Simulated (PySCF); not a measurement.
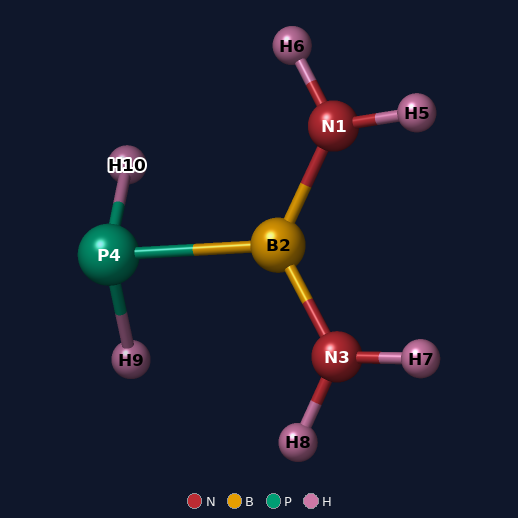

The computed structure is the end point of a PBE0-D3(BJ)/def2-SVP optimisation. No frequency run is at hand to confirm it as a minimum. Method: B3LYP/pcJ-1 indirect spin-spin coupling, non-relativistic, gas phase (PySCF 2.14.0). Isotopes: 11B, 1H, 15N, 31P.

Give the spin–spin coupling constants of these pairs, with the number of bonds between them: B2/N3, P4/H10, B2/H10, B2/H6, N1/H10, N3/H6, P4/H7, P4/H5.

| pair | bonds apart | J (Hz) |
| --- | --- | --- |
| B2, N3 | 1 | −34.0 |
| P4, H10 | 1 | 170.9 |
| B2, H10 | 2 | −4.7 |
| B2, H6 | 2 | 2.8 |
| N1, H10 | 3 | −1.5 |
| N3, H6 | 3 | −5.1 |
| P4, H7 | 3 | 11.8 |
| P4, H5 | 3 | 11.4 |

Run time: the B3LYP/pcJ-1 indirect spin-spin coupling run behind this (10 atoms in its input) needed 18 s of wall time on one thread (processor not recorded).
